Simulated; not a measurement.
## Sn₂₂CdO₄₈ (charge −1): single-point calculation (part 1 of 2)

System: Sn₂₂CdO₄₈ (defect cell, 71 atoms in the cell, total charge −1).
Method: DFT, HSE06, PAW, plane waves (unnamed code).

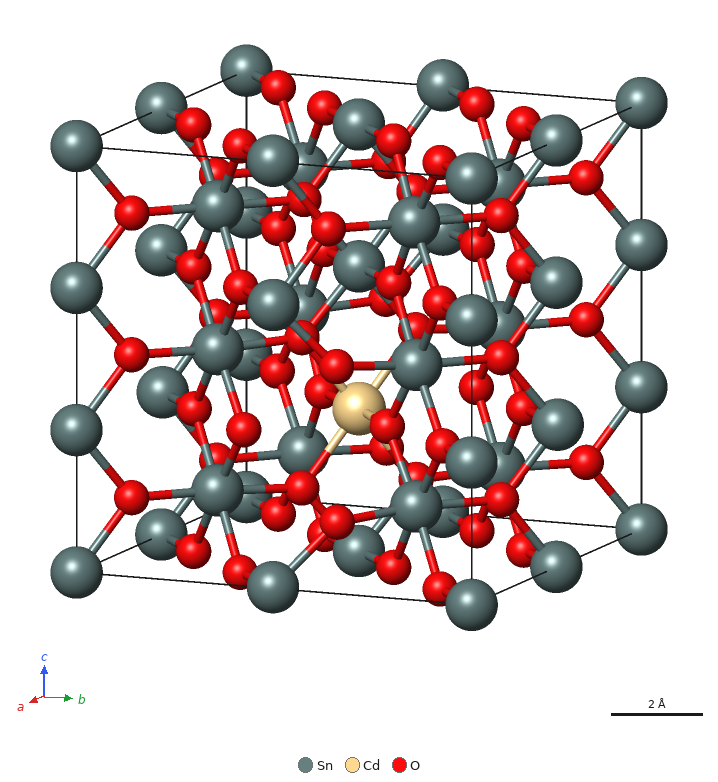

Fig. 1: The structure (ball-and-stick view of the cell of the calculation, seen slightly off an axis). An atom can appear more than once, as a periodic image.

Key numbers

| quantity | value |
| --- | --- |
| outcome | converged |
| electrons treated | 617 |
| free energy | −168079.0168 eV |
| Fermi energy | 8.317 eV |
| net moment of the cell | 5.00 μB |
| largest force (length of the vector) | 2.113 eV/Å |
| hardware | 1 × NVIDIA H100 80GB HBM3, 4 threads of AMD EPYC, 45 GiB of memory available, shared host |
| wall time | 2.9 min (CPU time 5.2 min) |
| peak memory | 3.3 GiB |

Notes

The program warns: no lower state was ruled out. The cell is charged and computed with a neutralising background, so its energy and pressure depend on the cell and aren't those of a real crystal. The k-point mesh may be coarse for a cell of this size, so the results may not be converged.

Input
```yaml
crystal:
  lattice:
    - [9.538092, 0.000000, 0.000000]
    - [0.000000, 9.538092, 0.000000]
    - [0.000000, 0.000000, 9.636303]
  atoms:
    - { symbol: Sn, position: [0.000517, 0.000197, 0.999810] }
    - { symbol: Sn, position: [0.999937, 0.999510, 0.333469] }
    - { symbol: Sn, position: [0.000691, 0.000140, 0.667143] }
    - { symbol: Sn, position: [0.001643, 0.497724, 0.003342] }
    - { symbol: Sn, position: [0.001294, 0.498547, 0.665101] }
    - { symbol: Sn, position: [0.499733, 0.999348, 0.000285] }
    - { symbol: Sn, position: [0.497375, 0.001785, 0.333508] }
    - { symbol: Sn, position: [0.499789, 0.999463, 0.666778] }
    - { symbol: Sn, position: [0.500185, 0.499728, 0.999750] }
    - { symbol: Sn, position: [0.499888, 0.499814, 0.667187] }
    - { symbol: Sn, position: [0.247072, 0.250052, 0.167741] }
    - { symbol: Sn, position: [0.247369, 0.250280, 0.499497] }
    - { symbol: Sn, position: [0.250201, 0.250511, 0.833662] }
    - { symbol: Sn, position: [0.246869, 0.747787, 0.168351] }
    - { symbol: Sn, position: [0.247492, 0.748315, 0.498774] }
    - { symbol: Sn, position: [0.251847, 0.750355, 0.833520] }
    - { symbol: Sn, position: [0.751565, 0.249897, 0.167549] }
    - { symbol: Sn, position: [0.752271, 0.250299, 0.498727] }
    - { symbol: Sn, position: [0.749075, 0.249668, 0.833427] }
    - { symbol: Sn, position: [0.749926, 0.752343, 0.167679] }
    - { symbol: Sn, position: [0.749884, 0.752320, 0.499589] }
    - { symbol: Sn, position: [0.750760, 0.746964, 0.833531] }
    - { symbol: Cd, position: [0.499948, 0.500037, 0.333530], spin: 0.077 }
    - { symbol: O, position: [0.156633, 0.147892, 0.998611] }
    - { symbol: O, position: [0.155462, 0.144723, 0.333587] }
    - { symbol: O, position: [0.156699, 0.147934, 0.668556] }
    - { symbol: O, position: [0.156791, 0.650603, 0.998080] }
    - { symbol: O, position: [0.155555, 0.648718, 0.333642], spin: 0.077 }
    - { symbol: O, position: [0.156360, 0.651154, 0.668961] }
    - { symbol: O, position: [0.656497, 0.148572, 0.999778] }
    - { symbol: O, position: [0.653618, 0.148687, 0.333562] }
    - { symbol: O, position: [0.656501, 0.148930, 0.666603] }
    - { symbol: O, position: [0.653551, 0.653620, 0.000058] }
    - { symbol: O, position: [0.672750, 0.645882, 0.333714], spin: 0.077 }
    - { symbol: O, position: [0.653515, 0.653546, 0.667097] }
    - { symbol: O, position: [0.346256, 0.346675, 0.999607] }
    - { symbol: O, position: [0.342772, 0.338638, 0.333654], spin: 0.077 }
    - { symbol: O, position: [0.346914, 0.345925, 0.667736] }
    - { symbol: O, position: [0.343730, 0.849508, 0.000656] }
    - { symbol: O, position: [0.346149, 0.849959, 0.333455] }
    - { symbol: O, position: [0.343615, 0.849899, 0.666544] }
    - { symbol: O, position: [0.845245, 0.347620, 0.999174] }
    - { symbol: O, position: [0.838380, 0.353656, 0.332697], spin: 0.077 }
    - { symbol: O, position: [0.844358, 0.348542, 0.667656] }
    - { symbol: O, position: [0.842854, 0.852652, 0.998094] }
    - { symbol: O, position: [0.840172, 0.858569, 0.333700] }
    - { symbol: O, position: [0.843248, 0.852289, 0.668665] }
    - { symbol: O, position: [0.091965, 0.393821, 0.160711], spin: 0.077 }
    - { symbol: O, position: [0.089526, 0.391201, 0.509113], spin: 0.077 }
    - { symbol: O, position: [0.095458, 0.400586, 0.833790] }
    - { symbol: O, position: [0.094326, 0.900741, 0.166226] }
    - { symbol: O, position: [0.094290, 0.900711, 0.500703] }
    - { symbol: O, position: [0.094337, 0.900016, 0.833585] }
    - { symbol: O, position: [0.597554, 0.397091, 0.156786], spin: 0.077 }
    - { symbol: O, position: [0.597770, 0.397593, 0.509463], spin: 0.077 }
    - { symbol: O, position: [0.595835, 0.401756, 0.833382] }
    - { symbol: O, position: [0.594013, 0.901215, 0.167050] }
    - { symbol: O, position: [0.593726, 0.900940, 0.500055] }
    - { symbol: O, position: [0.595214, 0.900488, 0.833475] }
    - { symbol: O, position: [0.403040, 0.097823, 0.164939] }
    - { symbol: O, position: [0.402720, 0.097553, 0.502086] }
    - { symbol: O, position: [0.405131, 0.097993, 0.833561] }
    - { symbol: O, position: [0.404740, 0.603375, 0.158573], spin: 0.077 }
    - { symbol: O, position: [0.402043, 0.601122, 0.509020], spin: 0.077 }
    - { symbol: O, position: [0.405201, 0.598097, 0.833623] }
    - { symbol: O, position: [0.905743, 0.098723, 0.165998] }
    - { symbol: O, position: [0.905940, 0.098902, 0.501071] }
    - { symbol: O, position: [0.905537, 0.099272, 0.833277] }
    - { symbol: O, position: [0.919226, 0.625013, 0.150911], spin: 0.077 }
    - { symbol: O, position: [0.917933, 0.622710, 0.515320], spin: 0.077 }
    - { symbol: O, position: [0.905964, 0.596934, 0.834128] }
  symmetry: { detect: false }
kpoints:
  mp_grid: { grid: [1, 1, 1], shift: [0.25, 0.25, 0.25] }
hamiltonian:
  xc: hse06
total_charge: -1
magnetization:
  spin_polarized: true
scf:
  occupations: { method: fermi_dirac, width: 0.01 }
output:
  forces: true
  eigenvalues: true
  populations: true
  charged_corrections: { epsilon: 12 }
  eigenstates: { kpoints: [[0.25, 0.25, 0.25]], e_range: [-6.0, 6.0], localisation: true }
```

Launch command:
```bash
dft run in.yaml --threads 4 --pin off --max-ram 42750MiB --runs-dir r --events-out ev --progress --plain --backend cuda --devices 0, --max-vram 37GiB
```

What the program printed
```
Pseudopotentials: kind: paw
Functional definition: HSE06
  parameter a = 0.25
  parameter omega = 0.11/bohr
  exchange = pbe_x - a*pbe_x_sr(omega) + a*exact_x_sr(omega)
  correlation = pbe_c
Crystal: 71 atoms, lattice volume = 876.665 Å³
Basis set: ecut = 420 eV, 17113 PW (Γ), exchange–correlation on 128×128×144 points (8 copies of the dense FFT grid, shifted against one another)
Bands: 381, of which v1, the nominal top of the filled ones, is band 309 counted from 1 (308 counted from 0)
Symmetry: 1 space group operations
k-points: 1
Non-local potential: Sn, projectors of the file, l = 0: 2, l = 1: 2, l = 2: 2, l = 3: 2
Non-local potential: Cd, projectors of the file, l = 0: 3, l = 1: 2, l = 2: 2, l = 3: 1
Non-local potential: O, projectors of the file, l = 0: 2, l = 1: 2, l = 2: 1
PAW form: soft (Blöchl's): semilocal exchange-correlation on the pseudo side does not see the compensation charge
PAW frozen core: Sn, regenerated for the run's functional, and the local potential with it (the file was generated under x = pbe(κ = 0.804, μ = 0.2195149727645171), c = pbe(β = 0.06672455060314922))
PAW frozen core: Cd, regenerated for the run's functional, and the local potential with it (the file was generated under x = pbe(κ = 0.804, μ = 0.2195149727645171), c = pbe(β = 0.06672455060314922))
PAW frozen core: O, regenerated for the run's functional, and the local potential with it (the file was generated under x = pbe(κ = 0.804, μ = 0.2195149727645171), c = pbe(β = 0.06672455060314922))
PAW one-centre angular grid: Sn, 590 points (default); XC on 64 Gauss nodes
PAW one-centre angular grid: Cd, 590 points (default); XC on 64 Gauss nodes
PAW one-centre angular grid: O, 110 points (default); XC on 96 Gauss nodes
Initial density: superposition of atomic densities (chi_scale 0.1, normalization cell, long waves kept (reshape's long-wave potential 0.45 eV rms))
Starting moments: Σ|m| = 1.001 μB on 13 of 71 sites
Initial wavefunctions: pseudopotential atomic-orbital guess
Functional: x = pbe(κ = 0.804, μ = 0.2195149727645171), c = pbe(β = 0.06672455060314922), warm-up for x = pbe(κ = 0.804, μ = 0.2195149727645171) + 0.25 (exact − pbe) at short range (hse, ω = 0.20786987370883472 Å⁻¹), c = pbe(β = 0.06672455060314922); HSE06 as pw.x's `hse` composes it (authors' and Libxc's form: `xc: wpbeh`)
iter 1 solved again at ethr=1.40e-2 eV; its pass at ethr=1.00e-1 eV (dr2=8.61e1 eV) is discarded
SCF iter   1: F=—  HF=-168010.146902 eV  |F-HF|=—  |Δ(HF+E_count)|=         —  Δρ=5.01e-2 (↑4.59e-2 ↓5.01e-2)  dr2=8.58e1  dr2_m=1.82e-1  M=0.999 μB ∫|m|=1.112 μB  β_m=0.30  ethr=1.40e-2  ⟨swp⟩=3.0  Hψ=3727  notcnv=0
preconditioner: auto → none  [insulator: Δε(μ)=0.032 eV  Ē_g=19.550 eV  σ=0.010 eV  W_gap=0.66  n_scr=250 (ndim 8)  ℏωp=30.9 eV  f_vac=0.008  D(μ)=28.45/eV (n_scr^D=202)]
SCF iter   2: F=—  HF=-168010.678700 eV  |F-HF|=—  |Δ(HF+E_count)|=   5.32e-1  Δρ=4.61e-2 (↑4.10e-2 ↓4.61e-2)  dr2=9.66e1  dr2_m=1.76e-1  M=0.907 μB ∫|m|=1.019 μB  β_m=0.30  ethr=1.39e-2  ⟨swp⟩=5.0  Hψ=1928  notcnv=0
SCF iter   3: F=—  HF=-168000.632725 eV  |F-HF|=—  |Δ(HF+E_count)|=    1.00e1  Δρ=4.00e-2 (↑3.18e-2 ↓4.00e-2)  dr2=6.18e1  dr2_m=2.69e-1  M=0.982 μB ∫|m|=1.108 μB  β_m=0.30  ethr=1.39e-2  ⟨swp⟩=4.0  Hψ=1687  notcnv=0
SCF iter   4: F=—  HF=-168004.601003 eV  |F-HF|=—  |Δ(HF+E_count)|=    3.97e0  Δρ=4.23e-2 (↑3.43e-2 ↓4.23e-2)  dr2=7.93e1  dr2_m=2.09e-1  M=0.993 μB ∫|m|=1.119 μB  β_m=0.30  ethr=1.00e-2  ⟨swp⟩=5.0  Hψ=1775  notcnv=0
SCF iter   5: F=—  HF=-167999.711135 eV  |F-HF|=—  |Δ(HF+E_count)|=    4.89e0  Δρ=3.75e-2 (↑2.86e-2 ↓3.75e-2)  dr2=6.34e1  dr2_m=4.14e-1  M=0.990 μB ∫|m|=1.108 μB  β_m=0.30  ethr=1.00e-2  ⟨swp⟩=3.0  Hψ=1541  notcnv=0
SCF iter   6: F=—  HF=-167996.785224 eV  |F-HF|=—  |Δ(HF+E_count)|=    2.93e0  Δρ=2.19e-2 (↑1.96e-2 ↓2.19e-2)  dr2=2.65e1  dr2_m=8.12e-2  M=0.696 μB ∫|m|=0.822 μB  β_m=0.30  ethr=1.00e-2  ⟨swp⟩=2.0  Hψ=1524  notcnv=0
SCF iter   7: F=—  HF=-168004.102102 eV  |F-HF|=—  |Δ(HF+E_count)|=    7.32e0  Δρ=4.37e-2 (↑4.01e-2 ↓4.37e-2)  dr2=1.11e2  dr2_m=7.07e-1  M=0.999 μB ∫|m|=1.138 μB  β_m=0.30  ethr=4.30e-3  ⟨swp⟩=6.0  Hψ=1836  notcnv=0
SCF iter   8: F=—  HF=-168003.005124 eV  |F-HF|=—  |Δ(HF+E_count)|=    1.10e0  Δρ=4.08e-2 (↑4.08e-2 ↓3.91e-2)  dr2=1.07e2  dr2_m=5.17e-1  M=0.918 μB ∫|m|=1.047 μB  β_m=0.30  ethr=4.30e-3  ⟨swp⟩=4.0  Hψ=1612  notcnv=0
SCF iter   9: F=—  HF=-167996.672171 eV  |F-HF|=—  |Δ(HF+E_count)|=    6.33e0  Δρ=2.93e-2 (↑2.55e-2 ↓2.93e-2)  dr2=4.96e1  dr2_m=1.31e-1  M=0.992 μB ∫|m|=1.113 μB  β_m=0.30  ethr=4.30e-3  ⟨swp⟩=3.0  Hψ=1545  notcnv=0
SCF iter  10: F=—  HF=-167996.962667 eV  |F-HF|=—  |Δ(HF+E_count)|=   2.90e-1  Δρ=3.10e-2 (↑3.10e-2 ↓3.09e-2)  dr2=6.54e1  dr2_m=9.92e-2  M=1.000 μB ∫|m|=1.171 μB  β_m=0.30  ethr=4.30e-3  ⟨swp⟩=2.0  Hψ=1524  notcnv=0
SCF iter  11: F=—  HF=-167996.005811 eV  |F-HF|=—  |Δ(HF+E_count)|=   9.57e-1  Δρ=1.86e-2 (↑1.36e-2 ↓1.86e-2)  dr2=1.49e1  dr2_m=2.90e-1  M=1.004 μB ∫|m|=1.242 μB  β_m=0.30  ethr=4.30e-3  ⟨swp⟩=4.0  Hψ=1592  notcnv=0
SCF iter  12: F=—  HF=-167995.176646 eV  |F-HF|=—  |Δ(HF+E_count)|=   8.29e-1  Δρ=1.90e-2 (↑1.00e-2 ↓1.90e-2)  dr2=9.38e0  dr2_m=5.46e-1  M=2.551 μB ∫|m|=2.621 μB  β_m=0.30  ethr=2.42e-3  ⟨swp⟩=3.0  Hψ=1527  notcnv=0
SCF iter  13: F=—  HF=-167995.040467 eV  |F-HF|=—  |Δ(HF+E_count)|=   1.36e-1  Δρ=1.44e-2 (↑8.85e-3 ↓1.44e-2)  dr2=6.39e0  dr2_m=3.10e-1  M=2.114 μB ∫|m|=2.253 μB  β_m=0.30  ethr=1.52e-3  ⟨swp⟩=3.0  Hψ=1539  notcnv=0
SCF iter  14: F=—  HF=-167995.079882 eV  |F-HF|=—  |Δ(HF+E_count)|=   3.94e-2  Δρ=1.98e-2 (↑8.02e-3 ↓1.98e-2)  dr2=7.80e0  dr2_m=7.36e-1  M=3.040 μB ∫|m|=3.412 μB  β_m=0.30  ethr=1.04e-3  ⟨swp⟩=3.0  Hψ=1530  notcnv=0
SCF iter  15: F=—  HF=-167994.962514 eV  |F-HF|=—  |Δ(HF+E_count)|=   1.17e-1  Δρ=1.32e-2 (↑6.19e-3 ↓1.32e-2)  dr2=3.37e0  dr2_m=3.82e-1  M=3.221 μB ∫|m|=3.514 μB  β_m=0.30  ethr=1.04e-3  ⟨swp⟩=2.0  Hψ=1524  notcnv=0
SCF iter  16: F=—  HF=-167994.908538 eV  |F-HF|=—  |Δ(HF+E_count)|=   5.40e-2  Δρ=1.04e-2 (↑5.17e-3 ↓1.04e-2)  dr2=1.59e0  dr2_m=2.55e-1  M=3.311 μB ∫|m|=3.602 μB  β_m=0.30  ethr=5.47e-4  ⟨swp⟩=3.0  Hψ=1547  notcnv=0
Mixer restart at iter 16: flushing history
spin-set hold released at iteration 16 (site moments' squared step at or under half its running peak, from the soft ceiling on): the magnetisation degrees of freedom join the quasi-Newton model from the next iteration; the mixer history was flushed
SCF iter  17: F=—  HF=-167996.458623 eV  |F-HF|=—  |Δ(HF+E_count)|=    1.55e0  Δρ=3.13e-2 (↑1.91e-2 ↓3.13e-2)  dr2=3.32e1  dr2_m=8.60e-1  M=1.004 μB ∫|m|=1.621 μB  β_m=0.10  ethr=2.57e-4  ⟨swp⟩=13.0  Hψ=2042  notcnv=0  defer=8  recentre
SCF iter  18: F=—  HF=-167994.898217 eV  |F-HF|=—  |Δ(HF+E_count)|=    1.56e0  Δρ=8.66e-3 (↑5.26e-3 ↓8.66e-3)  dr2=1.16e0  dr2_m=2.24e-1  M=3.653 μB ∫|m|=3.855 μB  β_m=0.12  ethr=2.57e-4  ⟨swp⟩=11.0  Hψ=1873  notcnv=0  defer=2
SCF iter  19: F=—  HF=-167994.855302 eV  |F-HF|=—  |Δ(HF+E_count)|=   4.29e-2  Δρ=5.87e-3 (↑4.63e-3 ↓5.87e-3)  dr2=3.80e-1  dr2_m=1.48e-1  M=3.553 μB ∫|m|=3.778 μB  β_m=0.16  ethr=1.88e-4  ⟨swp⟩=4.0  Hψ=1568  notcnv=0
Initial density: handed on by an earlier stage of this run
Starting moments: Σ|m| = 1.001 μB on 13 of 71 sites; this step starts from the density that it was given
Initial wavefunctions: those handed on with the density
Functional: x = pbe(κ = 0.804, μ = 0.2195149727645171) + 0.25 (exact − pbe) at short range (hse, ω = 0.20786987370883472 Å⁻¹), c = pbe(β = 0.06672455060314922); HSE06 as pw.x's `hse` composes it (authors' and Libxc's form: `xc: wpbeh`)
Exchange kernel: α = 0.2500, screened, ω = 0.2079 Å⁻¹, Wigner–Seitz truncation, v(0) = 883.5903 eV·Å³, q-mesh 1×1×1, nearest image of the exchange supercell L = 9.54 Å, pair-density grid 48×48×48, without the augmentation charges, whose exchange is taken in its separable form (sized by the pseudopotential files, 64×64×72 at the most)
Frozen-core exchange: fock
Mixer restart at iter 1: flushing history
preconditioner: auto → none  [insulator: Δε(μ)=0.359 eV  Ē_g=21.771 eV  σ=0.010 eV  W_gap=1.00  n_scr=250 (ndim 8)  ℏωp=30.9 eV  f_vac=0.039  D(μ)=0.00/eV (n_scr^D=0)]
hybrid outer 1: dexx = +4.646e-1 eV, tail = 7.16e-1 eV
preconditioner: auto → none  [insulator: Δε(μ)=0.426 eV  Ē_g=21.810 eV  σ=0.010 eV  W_gap=1.00  n_scr=250 (ndim 8)  ℏωp=30.9 eV  f_vac=0.044  D(μ)=0.00/eV (n_scr^D=0)]
hybrid outer 2: dexx = +9.410e-2 eV, tail = 2.70e-1 eV, magnetization grown 1.0795 times (not accepted), Δε = 2.16e-1 eV (about 2.51e-1 eV left of the loop's levels), ΔF = 3.84e-1 eV/Å (tail 1.40e0)
preconditioner: auto → none  [insulator: Δε(μ)=0.452 eV  Ē_g=21.814 eV  σ=0.010 eV  W_gap=1.00  n_scr=250 (ndim 8)  ℏωp=30.9 eV  f_vac=0.044  D(μ)=0.00/eV (n_scr^D=0)]
hybrid outer 3: dexx = +4.579e-2 eV, tail = 1.09e-1 eV, magnetization grown 1.0433 times (not accepted), Δε = 1.80e-1 eV (about 2.20e-1 eV left of the loop's levels), ΔF = 2.75e-1 eV/Å (tail 9.75e-1)
preconditioner: auto → none  [insulator: Δε(μ)=0.478 eV  Ē_g=21.814 eV  σ=0.010 eV  W_gap=1.00  n_scr=250 (ndim 8)  ℏωp=30.9 eV  f_vac=0.045  D(μ)=0.00/eV (n_scr^D=0)]
hybrid outer 4: dexx = +2.095e-2 eV, tail = 4.98e-2 eV, magnetization grown 1.0245 times (not accepted), Δε = 9.88e-2 eV (about 1.69e-1 eV left of the loop's levels), ΔF = 1.74e-1 eV/Å (tail 5.95e-1)
preconditioner: auto → none  [insulator: Δε(μ)=0.495 eV  Ē_g=21.814 eV  σ=0.010 eV  W_gap=1.00  n_scr=250 (ndim 8)  ℏωp=30.9 eV  f_vac=0.045  D(μ)=0.00/eV (n_scr^D=0)]
hybrid outer 5: dexx = +2.362e-2 eV, tail = inf eV, Δε = 5.78e-2 eV (about 1.33e-1 eV left of the loop's levels), ΔF = 1.34e-1 eV/Å (tail inf)
preconditioner: auto → none  [insulator: Δε(μ)=0.508 eV  Ē_g=21.814 eV  σ=0.010 eV  W_gap=1.00  n_scr=250 (ndim 8)  ℏωp=30.9 eV  f_vac=0.045  D(μ)=0.00/eV (n_scr^D=0)]
Mixer restart at iter 7: flushing history
hybrid outer 6: dexx = +1.162e-1 eV, tail = 5.35e-2 eV, Δε = 1.30e-1 eV (about 7.49e-1 eV left of the loop's levels), ΔF = 2.89e-1 eV/Å (tail 1.67e0)
preconditioner: auto → none  [insulator: Δε(μ)=0.539 eV  Ē_g=21.813 eV  σ=0.010 eV  W_gap=1.00  n_scr=250 (ndim 8)  ℏωp=30.9 eV  f_vac=0.045  D(μ)=0.00/eV (n_scr^D=0)]
Mixer restart at iter 32: flushing history
hybrid outer 7: dexx = +5.831e-3 eV, tail = 5.04e-5 eV, Δε = 4.22e-2 eV (about 2.00e-2 eV left of the loop's levels), ΔF = 1.06e-1 eV/Å (tail 1.58e-1)
preconditioner: auto → none  [insulator: Δε(μ)=0.552 eV  Ē_g=21.813 eV  σ=0.010 eV  W_gap=1.00  n_scr=250 (ndim 8)  ℏωp=30.9 eV  f_vac=0.045  D(μ)=0.00/eV (n_scr^D=0)]
Mixer restart at iter 11: flushing history
Mixer restart at iter 32: flushing history
hybrid outer 8: dexx = +1.900e-5 eV, tail = 6.33e-6 eV, Δε = 2.37e-3 eV (about 6.84e-3 eV left of the loop's levels), ΔF = 4.84e-3 eV/Å (tail 2.67e-2)
preconditioner: auto → none  [insulator: Δε(μ)=0.551 eV  Ē_g=21.813 eV  σ=0.010 eV  W_gap=1.00  n_scr=250 (ndim 8)  ℏωp=30.9 eV  f_vac=0.045  D(μ)=0.00/eV (n_scr^D=0)]
SCF iter   6: F=—  HF=-168079.016848 eV  |F-HF|=—  |Δ(HF+E_count)|=  2.33e-10  Δρ=8.00e-8 (↑4.73e-8 ↓8.00e-8)  dr2=6.58e-9  dr2_m=7.41e-12  M=5.000 μB ∫|m|=5.686 μB  β_m=0.36  ethr=1.49e-11 (applied; sched 1.00e-12)  ⟨swp⟩=2.0  Hψ=1379  notcnv=0
SCF iter   7: F=—  HF=-168079.016848 eV  |F-HF|=—  |Δ(HF+E_count)|=   1.37e-8  Δρ=1.51e-6 (↑2.80e-7 ↓1.51e-6)  dr2=5.61e-8  dr2_m=3.32e-9  M=5.000 μB ∫|m|=5.686 μB  β_m=0.36  ethr=8.29e-12 (applied; sched 1.00e-12)  ⟨swp⟩=19.5  Hψ=1528  notcnv=0
SCF iter   8: F=—  HF=-168079.016848 eV  |F-HF|=—  |Δ(HF+E_count)|=   4.66e-9  Δρ=1.35e-7 (↑4.17e-8 ↓1.35e-7)  dr2=5.40e-9  dr2_m=4.46e-11  M=5.000 μB ∫|m|=5.686 μB  β_m=0.44  ethr=8.22e-12 (applied; sched 1.00e-12)  ⟨swp⟩=3.0  Hψ=1381  notcnv=0
SCF iter   9: F=—  HF=-168079.016848 eV  |F-HF|=—  |Δ(HF+E_count)|=  9.60e-10  Δρ=4.46e-7 (↑3.17e-8 ↓4.46e-7)  dr2=3.30e-9  dr2_m=4.31e-10  M=5.000 μB ∫|m|=5.686 μB  β_m=0.44  ethr=9.56e-12 (applied; sched 1.00e-12)  ⟨swp⟩=18.5  Hψ=1510  notcnv=0
SCF iter  10: F=—  HF=-168079.016848 eV  |F-HF|=—  |Δ(HF+E_count)|=  3.20e-10  Δρ=7.38e-8 (↑6.28e-8 ↓7.38e-8)  dr2=2.42e-10  dr2_m=2.05e-11  M=5.000 μB ∫|m|=5.686 μB  β_m=0.51  ethr=1.49e-11 (applied; sched 1.00e-12)  ⟨swp⟩=5.5  Hψ=1390  notcnv=0
SCF iter  11: F=—  HF=-168079.016848 eV  |F-HF|=—  |Δ(HF+E_count)|=  1.16e-10  Δρ=3.69e-8 (↑1.73e-8 ↓3.69e-8)  dr2=2.35e-10  dr2_m=1.80e-12  M=5.000 μB ∫|m|=5.686 μB  β_m=0.39  ethr=1.49e-11 (applied; sched 1.00e-12)  ⟨swp⟩=2.5  Hψ=1381  notcnv=0
Mixer restart at iter 11: flushing history
```
